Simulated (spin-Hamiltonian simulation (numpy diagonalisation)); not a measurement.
# An aluminium centre: a simulated EPR spectrum

The curve is the simulated first-derivative EPR signal of a spin-1/2 centre with an aluminium nucleus in a powder at 9.8 GHz. The parameters are chosen ones, not those of a real sample.

| parameter | value |
| --- | --- |
| electron spin S | 1/2 |
| g along x, y, z | 2.0064, 2.0064, 2.0064 |
| A(²⁷Al) along x, y, z (MHz) | 783, 783, 880 |
| isotopes | natural |
| microwave frequency (GHz) | 9.8 |
| line width, peak to peak (mT) | 1.5 |

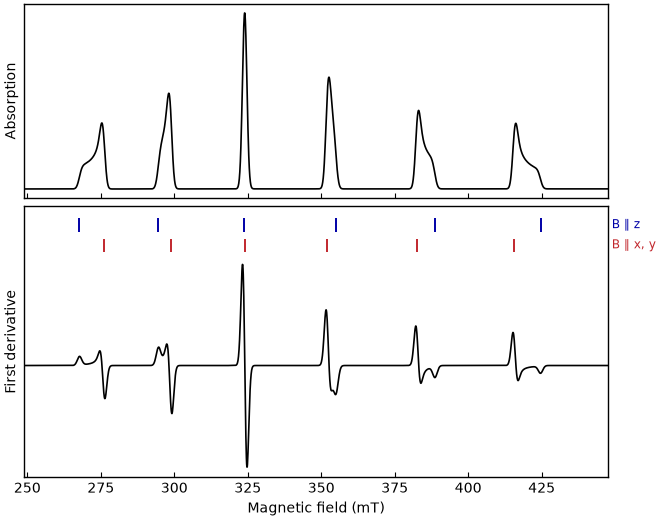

The marks above the curve show where single crystallites absorb with the field along the named axis, the nucleus included.

**How do the six marks for a field along z give the size of the hyperfine constant?** They run from 267.7 to 424.7 mT, 31.39 mT a step on average. With g = 2.006, |A| = g μ_B ΔB / h = 881 MHz, close to the 880 MHz put in.
